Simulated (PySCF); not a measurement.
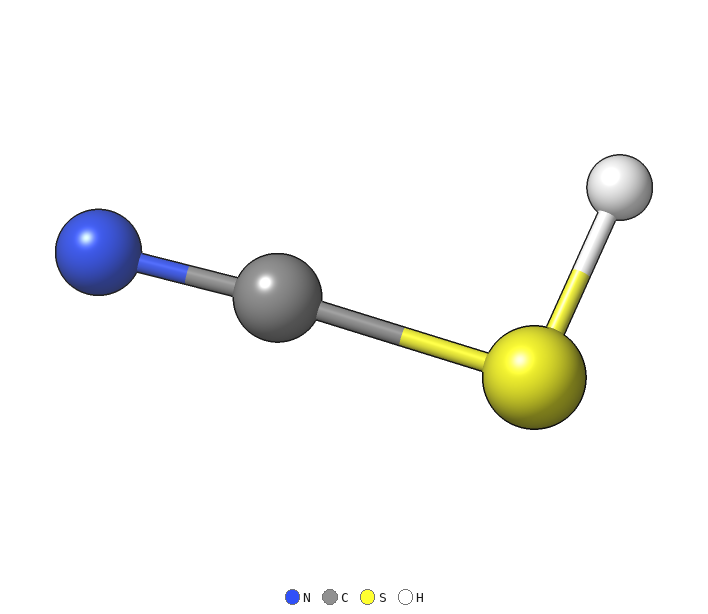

The geometry was computed by an optimisation with PBE0-D3(BJ)/def2-SVP. No frequency run is at hand to confirm it as a minimum. Level of theory: PBE0-D3(BJ)/def2-SVP, gas phase (PySCF 2.14.0).

> Estimate the rotational constants.

286.216, 5.801, 5.686 GHz.

Cost: the PBE0-D3(BJ)/def2-SVP geometry optimisation behind this (4 atoms in its input) took 1.7 s on one thread (processor not recorded).
